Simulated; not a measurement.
# 1T-BiTeI, 2 layers from above and from the side

1T-BiTeI, 2 layers; a = 4.343 Å in the plane. The picture shows the structure after relaxing cell and atoms with PBE with D3(BJ) dispersion.

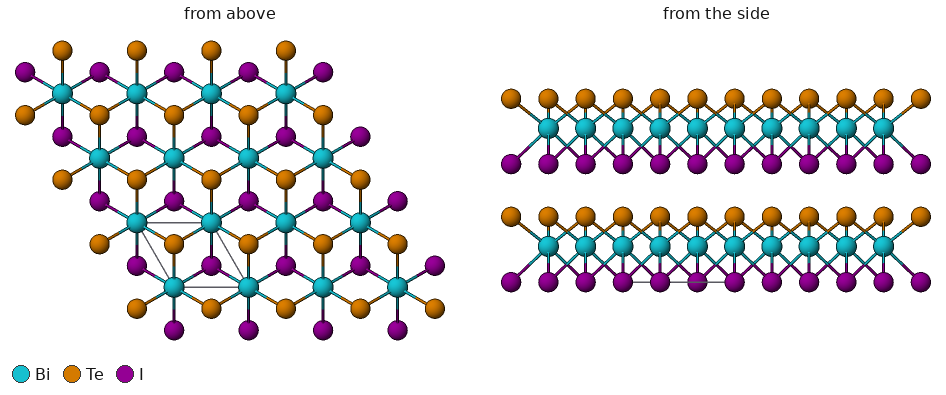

Two layers lie on one another. The gap between them, from the highest nuclei of one to the lowest of the next, measures 3.07 Å, and no bonds cross it. The closest atoms on its two sides are 3.96 Å apart. Each Bi has three Te and three I neighbours, 3.05–3.26 Å away, at the corners of a distorted octahedron. Seen from above, the upper and lower neighbours of Bi show at different places, turned by about 60°, which tells the octahedron from a prism.

Measured cost: 3.2 min on 4 threads of Arm Neoverse V2, shared host (cell relaxation, PBE-D3(BJ), BiTeI, 6 atoms, k-mesh 12×12×1, cutoff 420 eV).
